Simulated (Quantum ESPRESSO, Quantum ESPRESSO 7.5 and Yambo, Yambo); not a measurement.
**CdI2 (1T monolayer): G0W0 with Yambo, start to end**

Aim: the G0W0 gap of CdI2 (1T monolayer) on PBE with spin-orbit coupling, step by step.

Calculated with Quantum ESPRESSO 7.5 and Yambo 5.3.0; PBE and many-body steps on it, plane waves.

**1. The starting structure**

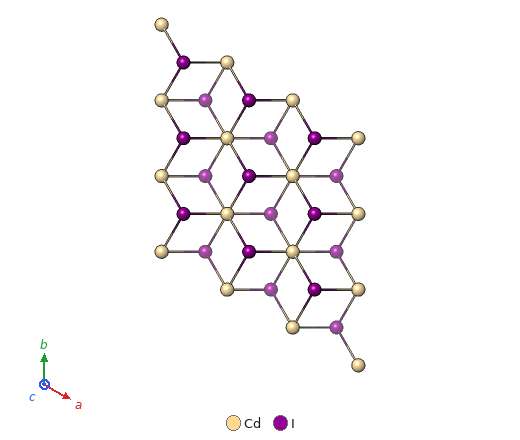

The starting structure, seen from above (cadmium orange, iodine purple). 3×3×1 cells are drawn. Some periodic images of atoms are drawn too.

The cell holds 3 atoms: 1 Cd and 2 I. Cell: a = 4.167 Å, b = 4.167 Å, c = 16.000 Å, α = 90.0°, β = 90.0°, γ = 120.0°. It derives from  ([{'formula': 'CdI2', 'spacegroup': 164, 'source': 'prototype of the bulk crystal'}]). Vacuum lies along c.

The start is a generated structure, not a measured one. Spin-orbit coupling is left out unless a step names it.

**2. Relaxation**

This step: Quantum ESPRESSO 7.5; DFT, PBE, plane waves, norm-conserving pseudopotentials.

Gaps follow bond lengths, so the structure is brought to rest first.

pw.in

```
&control
  calculation = 'vc-relax'
  prefix = 'x'
  outdir = 'o'
  pseudo_dir = 'pseudo'
  forc_conv_thr = 4e-4
  nstep = 60
/
&system
  ibrav = 0
  nat = 3
  ntyp = 2
  ecutwfc = 117.3
  nbnd = 22
  force_symmorphic = .true.
  occupations = 'smearing'
  smearing = 'fd'
  degauss = 0.002
/
&electrons
  conv_thr = 1e-9
  electron_maxstep = 80
  mixing_beta = 0.5
/
&ions
/
&cell
  press_conv_thr = 0.3
  cell_dofree = '2Dxy'
/
ATOMIC_SPECIES
  Cd 112.41 Cd.upf
  I 126.9 I.upf
CELL_PARAMETERS angstrom
  4.1672583800 0.0000000000 0.0000000000
  -2.0836291900 3.6089516212 0.0000000000
  0.0000000000 0.0000000000 16.0000000000
ATOMIC_POSITIONS crystal
  Cd 0.0000000000 0.0000000000 0.5000000000
  I 0.3333333333 0.6666666667 0.6058322221
  I 0.6666666667 0.3333333333 0.3941677779
K_POINTS automatic
  6 6 1 0 0 0
```

Started as:

```console
$ OMP_NUM_THREADS=1 mpirun -n 8 pw.x -nk 8 -in pw.in > pw.out
```

The log of the run:

```text
Program PWSCF v.7.5 starts

     This program is part of the open-source Quantum ESPRESSO suite
     for quantum simulation of materials; please cite
         "P. Giannozzi et al., J. Phys.:Condens. Matter 21 395502 (2009);
         "P. Giannozzi et al., J. Phys.:Condens. Matter 29 465901 (2017);
         "P. Giannozzi et al., J. Chem. Phys. 152 154105 (2020);
     in publications or presentations arising from this work. More details at
     Message from routine setup:
     using ibrav=0 with symmetry is DISCOURAGED, use correct ibrav instead

     Message from routine divide_et_impera:
     suboptimal parallelization: some nodes have no k-points

     G-vector sticks info

     bravais-lattice index     =            0
     lattice parameter (alat)  =       7.8750  a.u.
     unit-cell volume          =    1623.8581 (a.u.)^3
     number of atoms/cell      =            3
     number of atomic types    =            2
     number of electrons       =        34.00
     number of Kohn-Sham states=           22
     kinetic-energy cutoff     =     117.3000  Ry
     charge density cutoff     =     469.2000  Ry
     scf convergence threshold =      1.0E-09
     mixing beta               =       0.5000
     number of iterations used =            8  plain     mixing
     energy convergence thresh.=      1.0E-04
     force convergence thresh. =      4.0E-04
     press convergence thresh. =      3.0E-01
     Exchange-correlation= PBE
                           (   1   4   3   4   0   0   0)
     nstep                     =           60

     celldm(1)=   7.874977  celldm(2)=   0.000000  celldm(3)=   0.000000
     celldm(4)=   0.000000  celldm(5)=   0.000000  celldm(6)=   0.000000

     crystal axes: (cart. coord. in units of alat)
               a(1) = (   1.000000   0.000000   0.000000 )
               a(2) = (  -0.500000   0.866025   0.000000 )
               a(3) = (   0.000000   0.000000   3.839455 )

     reciprocal axes: (cart. coord. in units 2 pi/alat)
               b(1) = (  1.000000  0.577350 -0.000000 )
               b(2) = (  0.000000  1.154701  0.000000 )
               b(3) = (  0.000000 -0.000000  0.260454 )
     Pseudo is Norm-conserving + core correction, Zval = 20.0
     Generated using ONCVPSP code by D. R. Hamann
     Using radial grid of 1368 points,  6 beta functions with:
     Pseudo is Norm-conserving + core correction, Zval =  7.0
     Generated using ONCVPSP code by D. R. Hamann
     Using radial grid of 1196 points,  6 beta functions with:
     Cd               20.00   112.41000     Cd( 1.00)
     I                 7.00   126.90000     I ( 1.00)

     12 Sym. Ops., with inversion, found

   Cartesian axes

     site n.     atom                  positions (alat units)
[...]
12 Sym. Ops., with inversion, found

   Cartesian axes

     site n.     atom                  positions (alat units)
         1        Cd     tau(   1) = (  -0.0000000  -0.0000000   1.9197274  )
         2        I      tau(   2) = (  -0.0000000   0.6005464   2.3324252  )
         3        I      tau(   3) = (   0.5200885   0.3002732   1.5070295  )

     number of k points=     7  Fermi-Dirac smearing, width (Ry)=  0.0020
                       cart. coord. in units 2pi/alat
[...]
k(    6) = (   0.1602292   0.4625417   0.0000000), wk =   0.6666667
        k(    7) = (   0.3204583   0.5550501   0.0000000), wk =   0.1111111

     Dense  grid:   301385 G-vectors     FFT dimensions: (  60,  60, 216)

     Initial potential from superposition of free atoms

     starting charge      33.9996, renormalised to      34.0000
     Starting wfcs are   18 randomized atomic wfcs +    4 random wfcs

     per-process dynamical memory:   214.1 Mb

     Self-consistent Calculation

[...]
total energy              =    -402.54666287 Ry
[...]
iteration # 11     ecut=   117.30 Ry     beta= 0.50

     total energy              =    -402.54666287 Ry
     estimated scf accuracy    <          1.1E-11 Ry

     iteration # 12     ecut=   117.30 Ry     beta= 0.50

     End of self-consistent calculation

          k = 0.0000 0.0000 0.0000 ( 37659 PWs)   bands (ev):

[...]
k =-0.0000 0.1850 0.0000 ( 37659 PWs)   bands (ev):

[...]
k =-0.0000 0.3700 0.0000 ( 37686 PWs)   bands (ev):

  -103.2953 -64.3589 -64.3588 -64.3568 -13.2551 -13.0782  -9.2776  -9.2056
    -9.1355  -9.1071  -9.0795  -5.1856  -4.0797  -3.1745  -2.9241  -2.3019
[...]
k = 0.0000-0.5551 0.0000 ( 37702 PWs)   bands (ev):

     [... further k-points ...]

     the Fermi energy is    -0.6195 ev

!    total energy              =    -402.54666287 Ry
     estimated scf accuracy    <          1.7E-13 Ry
     smearing contrib. (-TS)   =       0.00000000 Ry
     internal energy E=F+TS    =    -402.54666287 Ry

     The total energy is F=E-TS. E is the sum of the following terms:
     one-electron contribution =    -941.53132457 Ry
     hartree contribution      =     469.68904088 Ry
     xc contribution           =     -64.32620638 Ry
     ewald contribution        =     133.62182721 Ry

     convergence has been achieved in  12 iterations

     Forces acting on atoms (cartesian axes, Ry/au):

[...]
atom    2 type  2   force =     0.00000000   -0.00000000   -0.00029246
     atom    3 type  2   force =    -0.00000000   -0.00000000    0.00029246

     Total force =     0.000414     Total SCF correction =     0.000000

     Computing stress (Cartesian axis) and pressure

          total   stress  (Ry/bohr**3)                   (kbar)     P=       -0.23
[...]
0.00000000  -0.00000180   0.00000000            0.00       -0.26        0.00
  -0.00000000  -0.00000000  -0.00000114           -0.00       -0.00       -0.17

     XML data file, charge density, pseudopotentials, collected wavefunctions

=------------------------------------------------------------------------------=
   JOB DONE.
=------------------------------------------------------------------------------=
```

Elapsed: 3.3 min, on 8 MPI ranks of Arm Neoverse V2, shared host; peak memory 2.3 GiB.

The steps of the relaxation:

```
step  energy less that of the first step (eV)  largest force (eV/Å)  volume (Å³)
   1                                   0.0000                0.5151       240.63
   2                                  -0.0217                0.4242       241.91
   3                                  -0.0412                0.3320       243.33
   4                                  -0.0631                0.2066       245.45
   5                                  -0.0826                0.0421       248.66
   6                                  -0.0893                0.0897       251.80
   7                                  -0.0901                0.1055       252.55
   8                                  -0.0912                0.1128       253.37
   9                                  -0.0931                0.1133       254.60
  10                                  -0.0957                0.1010       256.45
  11                                  -0.0985                0.0624       259.24
  12                                  -0.0993                0.0240       260.47
  13                                  -0.0994                0.0075       260.35
  14                                  -0.0995                0.0075       260.35
```

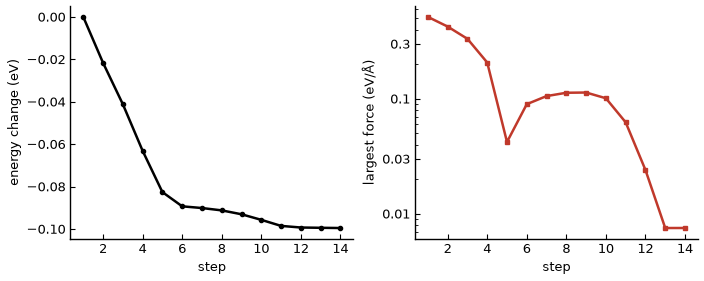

Energy and largest force along the relaxation.

```
cell as run  before  after  change
      a (Å)   4.167  4.335  +4.0 %
      b (Å)   4.167  4.335  +4.0 %
```

The atoms that moved most (Å, along periodic axes as changes of fractional coordinates times the final cell, across vacuum about the mean position):

```
atom     dx     dy      dz  length
  I2  0.000  0.000   0.027   0.027
  I3  0.000  0.000  -0.027   0.027
```

Final coordinates:

```xyz
3
Lattice="4.3347 0.0000 0.0000 -2.1673 3.7539 0.0000 0.0000 0.0000 16.0000" Properties=species:S:1:pos:R:3
Cd    0.0000    0.0000    8.0000
I     0.0000    2.5026    9.7198
I     2.1673    1.2513    6.2802
```

**3. Ground state**

The ground-state density comes first.

This step: DFT, PBE with spin-orbit coupling, plane waves, norm-conserving pseudopotentials.

pw.in

```
&control
  calculation = 'scf'
  prefix = 'x'
  outdir = 'o'
  pseudo_dir = 'pseudo'
  tprnfor = .true.
  tstress = .true.
/
&system
  ibrav = 0
  nat = 3
  ntyp = 2
  ecutwfc = 94.0
  nbnd = 64
  force_symmorphic = .true.
  noncolin = .true.
  lspinorb = .true.
/
&electrons
  conv_thr = 1e-10
  electron_maxstep = 80
  mixing_beta = 0.5
/
ATOMIC_SPECIES
  Cd 112.41 Cd.upf
  I 126.9 I.upf
CELL_PARAMETERS angstrom
  4.3346860282 -0.0000000000 0.0000000000
  -2.1673430141 3.7539482179 0.0000000000
  0.0000000000 0.0000000000 16.0000000000
ATOMIC_POSITIONS crystal
  Cd 0.0000000000 0.0000000000 0.5000000000
  I 0.3333333333 0.6666666667 0.6074886550
  I 0.6666666667 0.3333333333 0.3925113450
K_POINTS automatic
  9 9 1 0 0 0
```

The log of the run:

```text
[banner, memory and clock lines left out]
Program PWSCF v.7.5 starts

     Message from routine setup:
     using ibrav=0 with symmetry is DISCOURAGED, use correct ibrav instead

     G-vector sticks info

     bravais-lattice index     =            0
     lattice parameter (alat)  =       8.1914  a.u.
     unit-cell volume          =    1756.9626 (a.u.)^3
     number of atoms/cell      =            3
     number of atomic types    =            2
     number of electrons       =        54.00
     number of Kohn-Sham states=           64
     kinetic-energy cutoff     =      94.0000  Ry
     charge density cutoff     =     376.0000  Ry
     scf convergence threshold =      1.0E-10
     mixing beta               =       0.5000
     number of iterations used =            8  plain     mixing
     Exchange-correlation= PBE
                           (   1   4   3   4   0   0   0)
     Non magnetic calculation with spin-orbit

     celldm(1)=   8.191369  celldm(2)=   0.000000  celldm(3)=   0.000000
     celldm(4)=   0.000000  celldm(5)=   0.000000  celldm(6)=   0.000000

     crystal axes: (cart. coord. in units of alat)
               a(1) = (   1.000000  -0.000000   0.000000 )
               a(2) = (  -0.500000   0.866025   0.000000 )
               a(3) = (   0.000000   0.000000   3.691155 )

     reciprocal axes: (cart. coord. in units 2 pi/alat)
               b(1) = (  1.000000  0.577350 -0.000000 )
               b(2) = (  0.000000  1.154701 -0.000000 )
               b(3) = ( -0.000000 -0.000000  0.270918 )
     Pseudo is Norm-conserving + core correction, Zval = 20.0
     Generated using ONCVPSP code by D. R. Hamann
     Using radial grid of 1368 points, 10 beta functions with:
     Pseudo is Norm-conserving + core correction, Zval = 17.0
     Generated using ONCVPSP code by D. R. Hamann
     Using radial grid of 1210 points, 10 beta functions with:
     Cd               20.00   112.41000     Cd( 1.00)
     I                17.00   126.90000     I ( 1.00)

     12 Sym. Ops., with inversion, found

   Cartesian axes

     site n.     atom                  positions (alat units)
         1        Cd     tau(   1) = (   0.0000000   0.0000000   1.8455777  )
         2        I      tau(   2) = (  -0.0000000   0.5773503   2.2423351  )
         3        I      tau(   3) = (   0.5000000   0.2886751   1.4488204  )

     number of k points=    12
                       cart. coord. in units 2pi/alat
        k(    1) = (   0.0000000   0.0000000   0.0000000), wk =   0.0123457
        k(    2) = (   0.0000000   0.1283001   0.0000000), wk =   0.0740741
        k(    3) = (   0.0000000   0.2566001   0.0000000), wk =   0.0740741
        k(    4) = (   0.0000000   0.3849002   0.0000000), wk =   0.0740741
        k(    5) = (   0.0000000   0.5132002   0.0000000), wk =   0.0740741
        k(    6) = (   0.1111111   0.1924501   0.0000000), wk =   0.0740741
        k(    7) = (   0.1111111   0.3207501   0.0000000), wk =   0.1481481
        k(    8) = (   0.1111111   0.4490502   0.0000000), wk =   0.1481481
        k(    9) = (   0.1111111   0.5773503   0.0000000), wk =   0.0740741
        k(   10) = (   0.2222222   0.3849002   0.0000000), wk =   0.0740741
        k(   11) = (   0.2222222   0.5132002   0.0000000), wk =   0.1481481
        k(   12) = (   0.3333333   0.5773503   0.0000000), wk =   0.0246914

     Dense  grid:   216241 G-vectors     FFT dimensions: (  54,  54, 192)

     Initial potential from superposition of free atoms

     starting charge      53.9996, renormalised to      54.0000
     Starting wfcs are   56 randomized atomic wfcs +    8 random wfcs

     per-process dynamical memory:   423.8 Mb

     Self-consistent Calculation

     iteration #  1     ecut=    94.00 Ry     beta= 0.50

     Threshold (ethr) on eigenvalues was too large:
     Diagonalizing with lowered threshold

     total energy              =    -847.59901499 Ry
     estimated scf accuracy    <       0.08566159 Ry

     iteration #  2     ecut=    94.00 Ry     beta= 0.50

     total energy              =    -847.62006758 Ry
     estimated scf accuracy    <       0.02993996 Ry

     iteration #  3     ecut=    94.00 Ry     beta= 0.50

     total energy              =    -847.62584566 Ry
     estimated scf accuracy    <       0.00162447 Ry

     iteration #  4     ecut=    94.00 Ry     beta= 0.50

     total energy              =    -847.62607859 Ry
     estimated scf accuracy    <       0.00015191 Ry

     iteration #  5     ecut=    94.00 Ry     beta= 0.50

     total energy              =    -847.62609818 Ry
     estimated scf accuracy    <       0.00001505 Ry

     iteration #  6     ecut=    94.00 Ry     beta= 0.50

     total energy              =    -847.62609933 Ry
     estimated scf accuracy    <       0.00000097 Ry

     iteration #  7     ecut=    94.00 Ry     beta= 0.50

     total energy              =    -847.62609952 Ry
     estimated scf accuracy    <       0.00000002 Ry

     iteration #  8     ecut=    94.00 Ry     beta= 0.50

     total energy              =    -847.62609953 Ry
     estimated scf accuracy    <          2.1E-09 Ry

     iteration #  9     ecut=    94.00 Ry     beta= 0.50

     total energy              =    -847.62609953 Ry
     estimated scf accuracy    <          1.5E-10 Ry

     iteration # 10     ecut=    94.00 Ry     beta= 0.50

     End of self-consistent calculation

          k = 0.0000 0.0000 0.0000 ( 27105 PWs)   bands (ev):

  -102.4809-102.4809 -67.5919 -67.5919 -61.7747 -61.7747 -61.7733 -61.7733
   -45.7726 -45.7726 -45.7725 -45.7725 -45.7542 -45.7542 -45.7540 -45.7540
   -44.0641 -44.0641 -44.0641 -44.0641 -44.0483 -44.0483 -44.0481 -44.0481
   -44.0403 -44.0403 -44.0401 -44.0401 -12.8645 -12.8645 -12.4033 -12.4033
    -8.8945  -8.8945  -8.8594  -8.8594  -8.2761  -8.2761  -8.1824  -8.1824
    -8.1454  -8.1454  -4.2637  -4.2637  -2.3440  -2.3440  -1.5511  -1.5511
    -1.3479  -1.3479  -1.0726  -1.0726  -0.8402  -0.8402   1.6262   1.6262
     3.3609   3.3609   4.8072   4.8072   4.9656   4.9656   5.0732   5.0732

          k = 0.0000 0.1283 0.0000 ( 27090 PWs)   bands (ev):

  -102.4809-102.4809 -67.5919 -67.5919 -61.7747 -61.7747 -61.7733 -61.7733
   -45.7726 -45.7726 -45.7725 -45.7725 -45.7542 -45.7542 -45.7540 -45.7540
   -44.0641 -44.0641 -44.0640 -44.0640 -44.0483 -44.0483 -44.0481 -44.0481
   -44.0403 -44.0403 -44.0401 -44.0401 -12.8139 -12.8139 -12.3918 -12.3918
[...]
k = 0.0000 0.2566 0.0000 ( 27042 PWs)   bands (ev):

  -102.4809-102.4809 -67.5919 -67.5919 -61.7747 -61.7747 -61.7733 -61.7733
[...]
-44.0402 -44.0402 -44.0401 -44.0401 -12.6791 -12.6791 -12.3632 -12.3632
    -8.8734  -8.8734  -8.8116  -8.8116  -8.2379  -8.2379  -8.1537  -8.1537
    -8.1297  -8.1297  -4.3080  -4.3080  -2.8831  -2.8831  -2.3553  -2.3553
    -1.7368  -1.7368  -1.6180  -1.6180  -1.0653  -1.0653   2.0835   2.0835
     3.9997   3.9997   4.9765   4.9765   5.2336   5.2336   5.6697   5.6697

          k = 0.0000 0.3849 0.0000 ( 27036 PWs)   bands (ev):

     [... further k-points ...]

     highest occupied, lowest unoccupied level (ev):    -0.8402    1.3914

!    total energy              =    -847.62609953 Ry
     estimated scf accuracy    <          1.1E-11 Ry

     The total energy is the sum of the following terms:
     one-electron contribution =   -1968.55642097 Ry
     hartree contribution      =     977.04813062 Ry
     xc contribution           =    -170.85039823 Ry
     ewald contribution        =     314.73258905 Ry

     convergence has been achieved in  10 iterations

     Forces acting on atoms (cartesian axes, Ry/au):

     atom    1 type  1   force =     0.00000000   -0.00000000    0.00000000
     atom    2 type  2   force =     0.00000000   -0.00000000    0.00052778
     atom    3 type  2   force =    -0.00000000   -0.00000000   -0.00052778

     Total force =     0.000746     Total SCF correction =     0.000023

     Computing stress (Cartesian axis) and pressure

          total   stress  (Ry/bohr**3)                   (kbar)     P=       -0.30
  -0.00000170  -0.00000000   0.00000000           -0.25       -0.00        0.00
   0.00000000  -0.00000170   0.00000000            0.00       -0.25        0.00
   0.00000000   0.00000000  -0.00000271            0.00        0.00       -0.40

     XML data file, charge density, pseudopotentials, collected wavefunctions
```

The job ended after 2.6 min (8 MPI ranks; peak memory 4.9 GiB; 21 min of CPU time).

Numbers from this step:

| Quantity | Value |
| --- | --- |
| total energy | -11532.5406 eV |
| gap | 2.232 eV |
| k of the valence top | 0, 0, 0 |
| k of the conduction bottom | 0, 0.4444, 0 |
| least direct gap | 2.466 eV |
| pressure | -0.03 GPa |

The gap is indirect, with the least direct gap 0.23 eV higher.

With these pseudopotential files and this cutoff the stress is not reliable, so the pressure is no result.

(Continued in part 2 of 3.)

[Paths, hosts, dates, memory and timing lines, banners, echoed tables and standing remarks are left out of the program output.]

[Logs are printed without paths, hosts, clocks, repeated set-up lines and the standing remarks that a program may print on its own settings, such as how far it seeks lower states.]

[Runs of the session that timed out or met a known fault of the program may be left out.]

[Hosts, paths, dates, database ids (printed as entryN), source tags and the programs' standing remarks are cut or masked in the printed files.]
